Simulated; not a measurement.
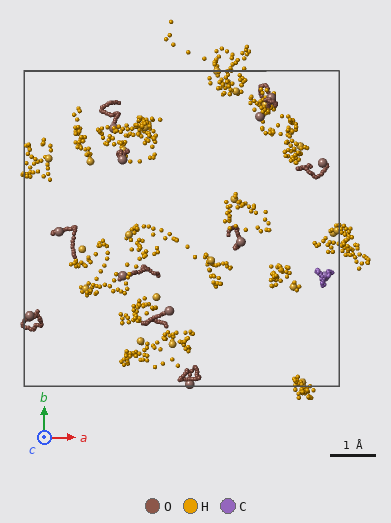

First-principles dynamics of a periodic cell with 10 H2O + 1 H2CO at 0.967 g/cm³, 150 fs long. Dots mark each atom's position at evenly spaced times, in the colour of its element; spheres stand at the starting positions. Seen along the c axis in the simulation cell.

Method: DFT PBE-D3(BJ), scalar-relativistic, plane waves, PAW. Run with plane-wave cutoff 420 eV; k-point mesh 1 × 1 × 1; Fermi-Dirac smearing 0.02 eV; Langevin thermostat (NVT); set temperature 1000 K; time step 0.5 fs; friction 0.02 per fs.

Input file:
```yaml
crystal:
  lattice:
    - [7.120367, 0.0, 0.0]
    - [0.0, 7.120367, 0.0]
    - [0.0, 0.0, 7.120367]
  atoms:
    - { symbol: O, position: [0.46105763, 0.23893946, 0.53870871] }
    - { symbol: H, position: [0.42001427, 0.28265847, 0.66178927] }
    - { symbol: H, position: [0.36973192, 0.14305213, 0.50445302] }
    - { symbol: O, position: [0.11088307, 0.49009981, 0.29708587] }
    - { symbol: H, position: [-0.01915122, 0.4860817, 0.25191966] }
    - { symbol: H, position: [0.18471723, 0.43419016, 0.19490659] }
    - { symbol: O, position: [0.52561914, 1.00613555, 0.97186982] }
    - { symbol: H, position: [0.47093895, 1.13303519, 0.96768913] }
    - { symbol: H, position: [0.61203185, 0.99908756, 0.86358671] }
    - { symbol: O, position: [0.9471987, 0.70823991, 0.9672112] }
    - { symbol: H, position: [0.87614421, 0.76175868, 0.86095397] }
    - { symbol: H, position: [1.07817249, 0.72232921, 0.92493868] }
    - { symbol: O, position: [0.68794924, 0.45785659, 0.28280737] }
    - { symbol: H, position: [0.5938497, 0.39867008, 0.36397631] }
    - { symbol: H, position: [0.66702864, 0.59353245, 0.29056716] }
    - { symbol: O, position: [0.31341572, 0.35032784, 0.94759957] }
    - { symbol: H, position: [0.33269074, 0.48072216, 0.90251319] }
    - { symbol: H, position: [0.19578005, 0.30898942, 0.88593282] }
    - { symbol: O, position: [0.28496764, 0.81775656, 0.42614246] }
    - { symbol: H, position: [0.39234401, 0.8312736, 0.33904165] }
    - { symbol: H, position: [0.21055324, 0.71264975, 0.37147502] }
    - { symbol: O, position: [0.78427151, 0.91530916, 0.67976592] }
    - { symbol: H, position: [0.88275339, 1.01239433, 0.68735844] }
    - { symbol: H, position: [0.76594595, 0.89347541, 0.54438697] }
    - { symbol: O, position: [0.74828407, 0.85513676, 0.26967901] }
    - { symbol: H, position: [0.67206051, 0.93553959, 0.18684613] }
    - { symbol: H, position: [0.84465162, 0.80758503, 0.18027132] }
    - { symbol: O, position: [0.31237998, 0.71848339, 0.80979096] }
    - { symbol: H, position: [0.38347768, 0.82125923, 0.87136555] }
    - { symbol: H, position: [0.3148662, 0.74907202, 0.67442998] }
    - { symbol: O, position: [0.01807071, 0.22385294, 0.73035458] }
    - { symbol: C, position: [-0.04755769, 0.34751023, 0.6269241] }
    - { symbol: H, position: [-0.00619207, 0.49417159, 0.64594227] }
    - { symbol: H, position: [-0.145136, 0.31503662, 0.5135393] }
basis:
  ecutwfc: 420.0
kpoints:
  mp_grid: { grid: [1, 1, 1] }
hamiltonian:
  xc: pbe
  dispersion: d3bj
scf:
  occupations: { method: fermi_dirac, width: 0.02 }
  lower_state_search: "off"
md:
  timestep: 0.5
  n_steps: 300
  ensemble: nvt_langevin
  temperature: 1000.0
  initial_velocities: maxwell_boltzmann
  seed: 715858
  friction: 0.02
```

Launched with:
```bash
dft run input.yaml --threads 1 --pin off --max-ram 3072MiB --backend cpu --events-out ev --progress --plain --runs-dir out
```

Describe the motion.

Answer. In the second half of the run the atoms are, in the root-mean-square, this far from where they began (common drift taken out): H 0.82 Å, O 0.55 Å, C 0.45 Å. The heavy atoms stay within a fraction of a molecule's size of their starting places; so short a run doesn't tell a liquid from a solid.

Limits of the set-up: the periodic images lie only 7.1 Å apart, so the values are limited by the cell's size.

The run took 7.1 min on 1 thread of AMD EPYC 7R43 64-Core Processor (Zen 3), with other jobs on the host, peak memory 0.46 GiB.
